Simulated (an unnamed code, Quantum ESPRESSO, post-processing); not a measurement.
# 1T-SiS2, 1 layer: response to a perpendicular field, part 5 of 6

Wanted: polarisability and gap of 1T-SiS2, 1 layer against a perpendicular field.

Quantum ESPRESSO 7.5; plane-wave DFT, PBEsol, GBRV ultrasoft pseudopotentials; geometry and cross-check by the unnamed code with PAW datasets.

So far. Step 13 (Bands along a path: field -0.2 V/Å): Upper empty bands that drop with the field can be states of the vacuum, held by the sawtooth; they depend on the cell's width. Step 13 (Bands along a path: field -0.2 V/Å): Along this path the valence top lies between Γ and M and the conduction bottom at M.

## 14. Valence density

plot_num = 0 writes the valence density.

f0.rho.in

```
&inputpp
  prefix = 'f0'
  outdir = './out'
  filplot = 'f0.rho.dat'
  plot_num = 0
/
```

Started as:

```sh
OMP_NUM_THREADS=1 mpirun -n 2 pp.x -in f0.rho.in > f0.rho.out
```

Numbers of over 12 decimals in the logs are rounded to 6 here.

Output:

```text
[banner, memory and clock lines left out]
Program POST-PROC v.7.5 starts

          URL

     ./out/f0.save/

     IMPORTANT: XC functional enforced from input :
     Exchange-correlation= PBESOL
                           (   1   4  10   8   0   0   0)
     Any further DFT definition will be discarded
     Please, verify this is what you really want

     negative rho (up, down):  3.805E-04 0.000E+00

     Adding external electric field

     Computed dipole along edir(3) :
        Dipole               -0.0000 Ry au,         -0.0000 Debye
        Dipole field         -0.0000 Ry au,

        Potential amp.        0.0000 Ry
        Total length         34.0856 bohr

     Calling punch_plot, plot_num =   0
     Writing data to file  f0.rho.dat
     Message from routine chdens:
     namelist plot not found or invalid, exiting
```

Numbers from this step:

| Property | Result |
| --- | --- |
| electrons by integration | 16.00 e |

Mean over planes. Table of valence density, planar mean by z:

| z (Å) | valence density, planar mean (e/Å³) |
| --- | --- |
| 4 | 6.9e-6 |
| 5 | 1.7e-4 |
| 6 | 0.00389 |
| 7 | 0.0922 |
| 8 | 0.414 |
| 9 | 0.324 |
| 10 | 0.409 |
| 11 | 0.373 |
| 12 | 0.0485 |
| 13 | 0.00200 |
| 14 | 8.8e-5 |
| 15 | 3.7e-6 |

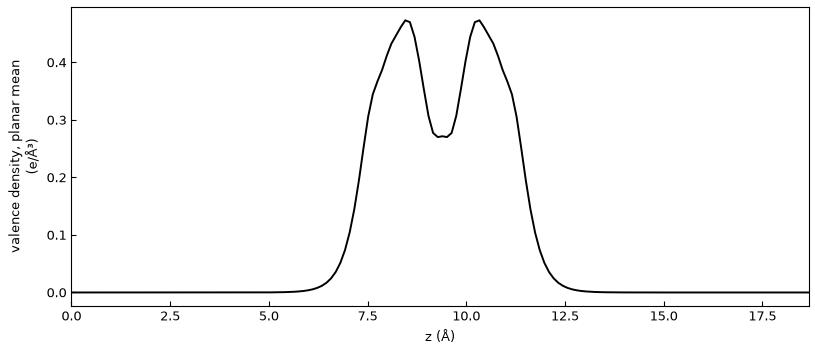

Valence density, planar mean against z.

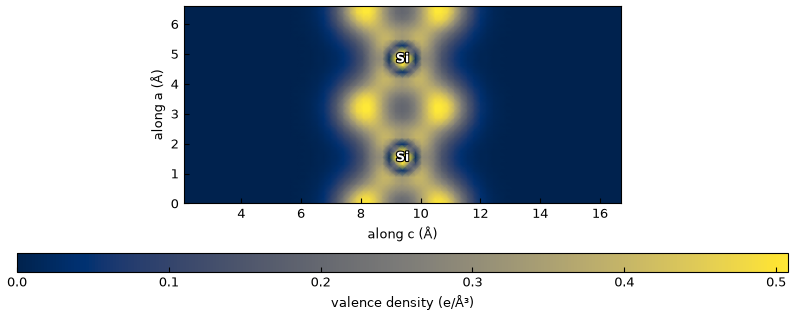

Valence density in the ca plane at fractional y = 0.000, with atoms of Si within 0.2 Å of it. It is the smooth field of the valence electrons, not physical close to the nuclei. The map starts off the cell's origin, so that atoms lie inside it. The far vacuum is left out of the map.

The density integrates to 16.000 electrons, as the 16 of the input ask.

## 15. Valence density

f2.rho.in

```
&inputpp
  prefix = 'f2'
  outdir = './out'
  filplot = 'f2.rho.dat'
  plot_num = 0
/
```

Started as:

```sh
OMP_NUM_THREADS=1 mpirun -n 2 pp.x -in f2.rho.in > f2.rho.out
```

## 16. Charge moved by a field of 0.2 V/Å

Read from the output:

| Item | Value |
| --- | --- |
| largest charge moved across a plane | 0.001104 e/Å² |
| dipole step | -0.9178 eV |

The planar mean by z:

| z (Å) | planar mean (e/Å³) |
| --- | --- |
| 2 | 1.4e-8 |
| 3 | 1.8e-7 |
| 4 | 2.0e-6 |
| 5 | 2.1e-5 |
| 6 | 1.8e-4 |
| 7 | 7.1e-4 |
| 8 | 2.4e-4 |
| 9 | -3.4e-4 |
| 10 | 2.6e-4 |
| 11 | -2.8e-4 |
| 12 | -6.2e-4 |
| 13 | -1.1e-4 |
| 14 | -1.1e-5 |
| 15 | -9.0e-7 |
| 16 | -6.9e-8 |

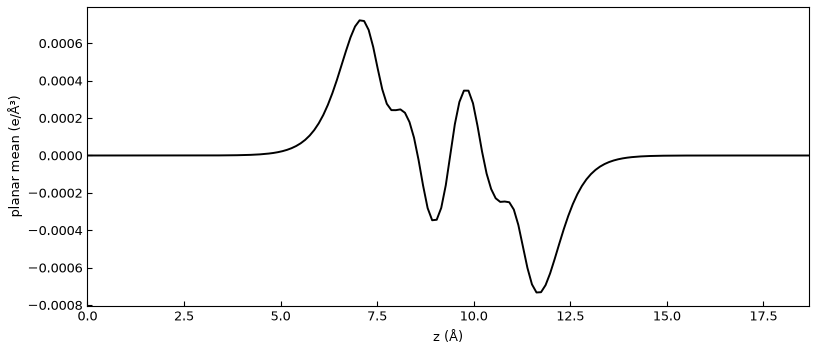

Planar mean against z.

Running integral, electrons below z against z:

| z (Å) | running integral, electrons below z (e/Å²) |
| --- | --- |
| 2 | 7.3e-9 |
| 4 | 9.5e-7 |
| 6 | 9.4e-5 |
| 8 | 0.00102 |
| 10 | 0.00109 |
| 12 | 3.3e-4 |
| 14 | 3.8e-6 |
| 16 | 2.2e-8 |

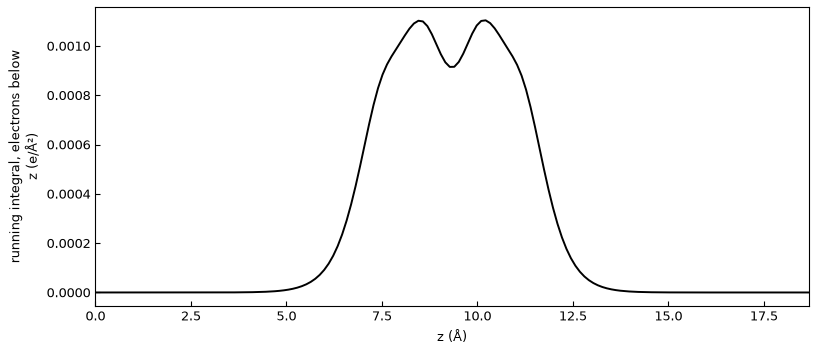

Running integral, electrons below z against z.

## 17. Polarisability from the dipole between 0 and 0.1 V/A

Read from the output:

| Property | Result |
| --- | --- |
| change of slope in the vacuum | 0.10000 eV/Å |
| polarisability a cell | 3.445 Å³ |
| sheet polarisability 4πα/A | 4.590 Å |

Change of the potential energy, second field less first against z:

| z (Å) | change of the potential energy, second field less first (eV) |
| --- | --- |
| 0 | -0.355 |
| 2 | -0.510 |
| 4 | -0.310 |
| 6 | -0.113 |
| 8 | -0.00935 |
| 10 | 0.00685 |
| 12 | 0.0482 |
| 14 | 0.231 |
| 16 | 0.431 |
| 18 | 0.631 |

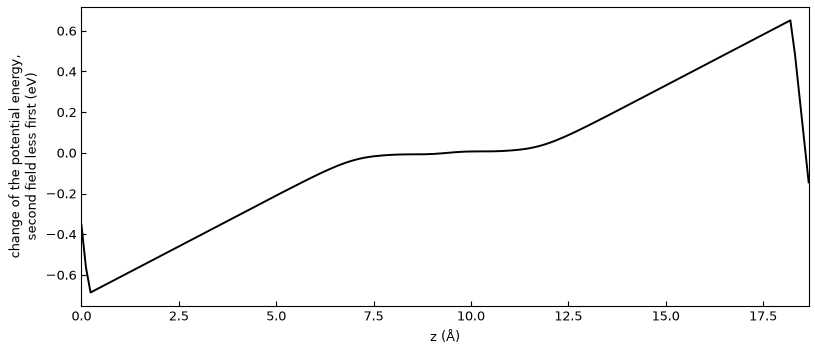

Change of the potential energy, second field less first, plotted against z.

## 18. Dipole against field

The dipole along the normal, dipole moment by applied field:

| applied field (V/Å) | dipole along the normal, dipole moment (e·Å) |
| --- | --- |
| -0.200 | -0.0478 |
| 0.000 | 0 |
| 0.100 | 0.0239 |
| 0.200 | 0.0478 |

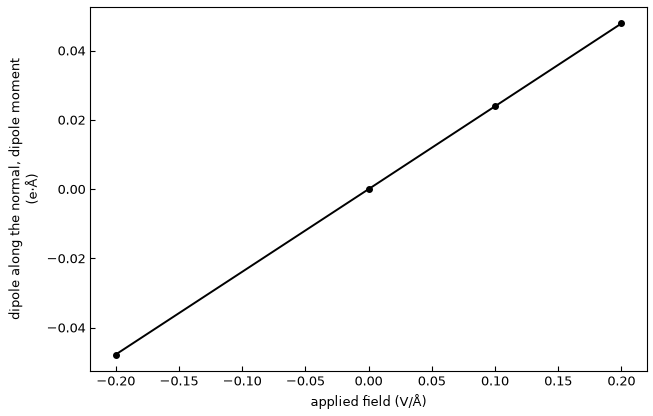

Dipole along the normal, dipole moment against applied field.

## 19. The same in the unnamed code: field 0.1 V/Å

A second code with its own PAW datasets, on the same atoms.

Level of this step: plane-wave DFT, PBE, unnamed-code PAW (unnamed code).

input.yaml

```yaml
crystal:
  lattice:
    - [3.2999775094, 0.0, 0.0]
    - [-1.6499887547, 2.8578643551, 0.0]
    - [0.0, 0.0, 18.788854382]
  atoms:
    - { symbol: S, position: [0.6666666667, 0.3333333333, 0.4295406153] }
    - { symbol: Si, position: [0.0, 0.0, 0.4999999706] }
    - { symbol: S, position: [0.3333333333, 0.6666666667, 0.5704594141] }
kpoints:
  mp_grid: { grid: [12, 12, 1] }
hamiltonian:
  xc: pbe
scf:
  occupations: { method: fermi_dirac, width: 0.054 }
  convergence: { dr2_threshold: 1.0e-09 }
efield:
  axis: 3
  dipole_correction: true
  ramp_position: 0.97
  ramp_width: 0.04
  amplitude: 0.1
output:
  write_potential: true
  write_density: true
  volumetric_format: npy
```

Started as:

```sh
dft run input.yaml --threads 2 --pin off --max-ram 4096MiB --backend cpu --events-out ev --progress --plain --runs-dir out
```

Output:

```text
[...]
Crystal: 3 atoms, lattice volume = 177.196 Å³
Basis set: ecut = 420 eV, 3519 PW (Γ)
Bands: 12, of which v1, the nominal top of the filled ones, is band 8 counted from 1 (7 counted from 0)
Symmetry: 6 space group operations
k-points: 19 of 144 (time reversal used)
[...]
SCF iter   1: F=—  HF=-2441.869821 eV  |F-HF|=—  |Δ(HF+E_count)|=         —  Δρ=2.42e-2  dr2=1.01e0  ethr=3.10e-3  p=0.025 e·Å  D=2.56e-2 V/Å  ΔV_dip=-0.48 eV  dr2_dipole=2.36e-5  V_vac-E_F(+/−)=7.20/5.94 eV  ⟨swp⟩=9.3  Hψ=2096  notcnv=0
[...]
SCF iter  10: F=-2441.598806 eV  HF=-2441.598806 eV  |F-HF|=2.18e-11  |Δ(HF+E_count)|=  1.40e-10  Δρ=3.62e-7  dr2=1.61e-10  ethr=6.25e-12  p=0.024 e·Å  D=2.44e-2 V/Å  ΔV_dip=-0.46 eV  dr2_dipole=7.21e-12  V_vac-E_F(+/−)=6.35/5.06 eV  ⟨swp⟩=5.0  Hψ=941  notcnv=0
SCF 1 converged in 10 iterations: F = -2441.598806 eV  dr2 = 1.61e-10
[...]
WARN: The output density's exchange-correlation potential varies sharply where the density is thin. Do not read a vacuum level from v_tot or v_xc, or from such a field of the output density. On a cell that repeats whose density bears no net charge and no dipole along the vacuum's axis use v_es (v_loc + v_h of the components); under efield.dipole_correction with no amplitude use v_es + v_field, which holds any externa [...]
SCF converged after 10 iterations
Free energy (F): -2441.598806 eV
[...]
Internal energy: -2441.598806 eV  (E = F + TS)
E sigma→0 (E₀):  -2441.598806 eV
Entropy (-TS):   -0.000000 eV (-0.000 meV/atom)
Fermi energy:    -1.874460 eV
Dipole field:    D = 0.024363 V/Å  (p = 0.023857 e·Å, saw-weighted, corrected)
Work function:   not extracted (applied field tilts the vacuum); planar V_es + V_field profile in the machine report
[...]
--- Band table (eV; the first three rows and the last of 19) ---
  k-point 0: bands = [... 4 lower, -3.0326, -3.0326, -2.9710, -2.9710, 1.2412, 1.9444, 2.6050, 2.6050]
  k-point 1: bands = [... 4 lower, -3.6340, -3.5683, -3.1766, -2.6541, 1.5294, 2.3125, 2.7337, 2.8071]
  k-point 2: bands = [... 4 lower, -4.1910, -4.1149, -3.5437, -2.6053, 1.0664, 2.8394, 3.3479, 3.5446]
  k-point 18: bands = [... 4 lower, -7.3725, -6.8960, -3.6276, -3.6118, 0.5640, 3.9444, 3.9672, 5.2531]
```

Run time: 3.4 s. Hardware: 2 threads; peak memory 0.39 GiB; 6.4 s of CPU time.

Read from the output:

| Item | Value |
| --- | --- |
| free energy | -2441.5988 eV |
| Fermi energy | -1.874 eV |
| gap by band count | 1.407 eV |
| dipole along the normal | 0.02386 e·Å |

At 0.1 V/Å the unnamed code's dipole is 0.0239 e Å against 0.0239 from pw.x, under another functional.

## 20. The same in the unnamed code: field -0.1 V/Å

input.yaml is the input of step 19 with these lines changed:

```diff
@@ -21,3 +21,3 @@
   ramp_width: 0.04
-  amplitude: 0.1
+  amplitude: -0.1
 output:
```

Output:

```text
[...]
Crystal: 3 atoms, lattice volume = 177.196 Å³
Basis set: ecut = 420 eV, 3519 PW (Γ)
Bands: 12, of which v1, the nominal top of the filled ones, is band 8 counted from 1 (7 counted from 0)
Symmetry: 6 space group operations
k-points: 19 of 144 (time reversal used)
[...]
--- Band table (eV; the first three rows and the last of 19) ---
  k-point 0: bands = [... 4 lower, -3.0610, -3.0610, -2.9994, -2.9994, 1.2128, 1.9160, 2.5766, 2.5766]
  k-point 1: bands = [... 4 lower, -3.6624, -3.5967, -3.2051, -2.6825, 1.5010, 2.2841, 2.7056, 2.7787]
  k-point 2: bands = [... 4 lower, -4.2194, -4.1434, -3.5721, -2.6338, 1.0380, 2.8112, 3.3195, 3.5188]
  k-point 18: bands = [... 4 lower, -7.4010, -6.9245, -3.6560, -3.6402, 0.5356, 3.9160, 3.9387, 5.2247]
[key lines of the parts left out:]
SCF converged after 10 iterations
Free energy (F): -2441.598807 eV
Fermi energy:    -1.902880 eV
Dipole field:    D = -0.024361 V/Å  (p = -0.023856 e·Å, saw-weighted, corrected)
```

It took 3.5 s on 2 threads; peak memory 0.39 GiB.

Numbers from this step:

| Item | Value |
| --- | --- |
| Fermi energy | -1.903 eV |
| dipole along the normal | -0.02386 e·Å |

## 21. Dipole against field, the unnamed code

The dipole along the normal, dipole moment by applied field:

| applied field (V/Å) | dipole along the normal, dipole moment (e·Å) |
| --- | --- |
| -0.1000 | -0.0239 |
| 0.0000 | 6.6e-6 |
| 0.1000 | 0.0239 |

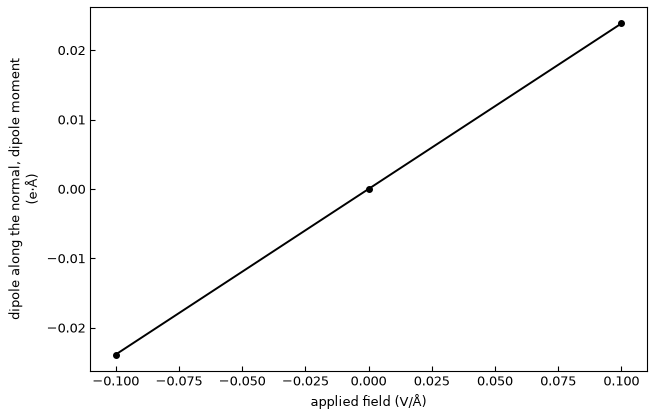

Dipole along the normal, dipole moment against applied field.

[end of part 5 of 6]

[Logs are printed without paths, hosts, clocks, repeated set-up lines and the standing remarks that a program may print on its own settings, such as how far it seeks lower states.]

[Hosts, paths, dates, database ids (printed as entryN), source tags and the programs' standing remarks are cut or masked in the printed files.]

[Maps of the electrostatic potential energy from the unnamed code leave out the sawtooth potential of an applied field or a dipole correction, so their vacuum need not be flat; planar profiles and work functions include it.]
